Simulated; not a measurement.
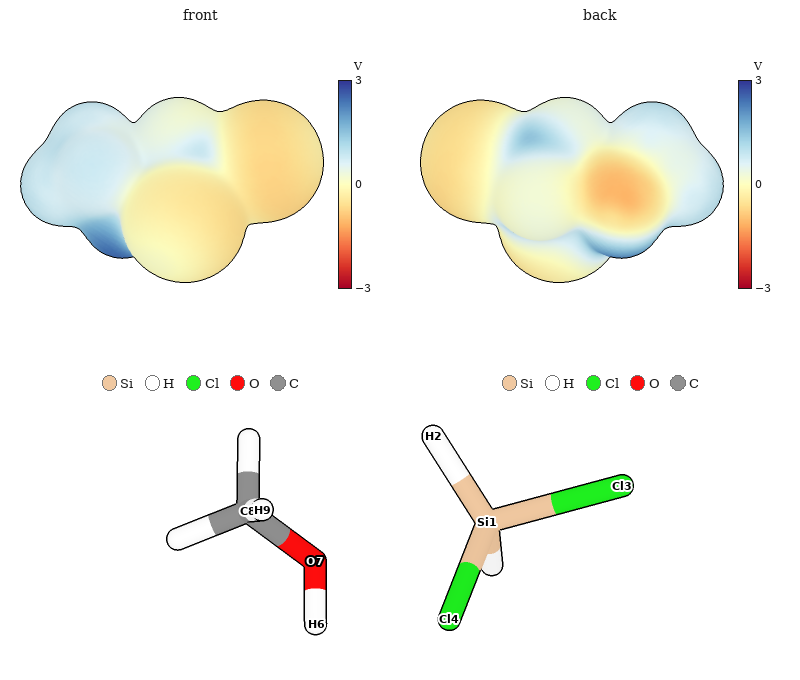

Figure 1: Cl2H2Si···CH4O. The electrostatic potential painted on the density surface at 0.002 e/bohr³, seen from the front and from behind; red is negative and blue positive. The bare structure is drawn below in the same view.

Method: RKS PBE0-D4/def2-SVP.

```yaml
atoms:
  - { symbol: Si, position_ang: [-0.0603, -1.3369, -1.0927] }
  - { symbol: H, position_ang: [0.3895, -0.0190, -1.5901] }
  - { symbol: Cl, position_ang: [0.4214, -2.6829, -2.5961] }
  - { symbol: Cl, position_ang: [1.0704, -1.9220, 0.5545] }
  - { symbol: H, position_ang: [-1.5009, -1.5274, -0.8268] }
  - { symbol: H, position_ang: [-0.6518, -0.1073, 1.4895] }
  - { symbol: O, position_ang: [-0.7866, 0.4659, 0.7252] }
  - { symbol: C, position_ang: [0.1021, 1.5516, 0.8265] }
  - { symbol: H, position_ang: [1.1579, 1.2245, 0.8407] }
  - { symbol: H, position_ang: [-0.0491, 2.1899, -0.0552] }
  - { symbol: H, position_ang: [-0.0926, 2.1637, 1.7245] }
```

### Where is the surface potential most negative and most positive?

The most negative region (about −1.1 V) lies over O7, the most positive (about +2.4 V) over H6. O7 is a likely acceptor of a hydrogen bond.

Cost: the PBE0-D4/def2-SVP relaxation behind this (11 atoms in its input) took 79 s (wall time) on 2 threads of Intel Xeon Platinum 8488C (Sapphire Rapids), with a peak memory of 0.28 GiB. Launch command: `dft run input.yaml --threads 2 --pin off --max-ram 3072MiB --backend cpu --events-out ev --progress --plain --runs-dir out`. The host was shared with other jobs. The program was a development build.
